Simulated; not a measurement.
# Band gap in an electric field: honeycomb AlN bilayer, AA'

Runs of a honeycomb AlN bilayer, AA', by PBE; each point is a run of its own.

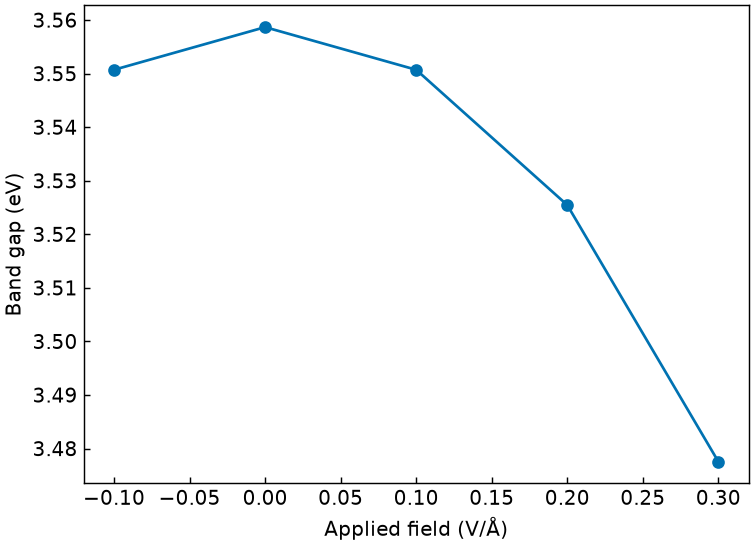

Without a field the gap is 3.56 eV; at 0.3 V/Å it is 3.48 eV.

```
Applied field (V/Å)  Band gap (eV)
               −0.1           3.55
                  0           3.56
                0.1           3.55
                0.2           3.53
                0.3           3.48
```

Values given without a source come from calculations.

Measured cost of this study's runs, whether or not they are used above (PBE-D3(BJ), AlN, 4 atoms, k-mesh 18×18×1, cutoff 420 eV), all on 2 threads of Arm Neoverse N1, shared host:

| run | runs | wall time |
| --- | --- | --- |
| SCF, bands and DOS | 1 | 13 s |
| SCF and bands | 4 | 15 to 16 s each |
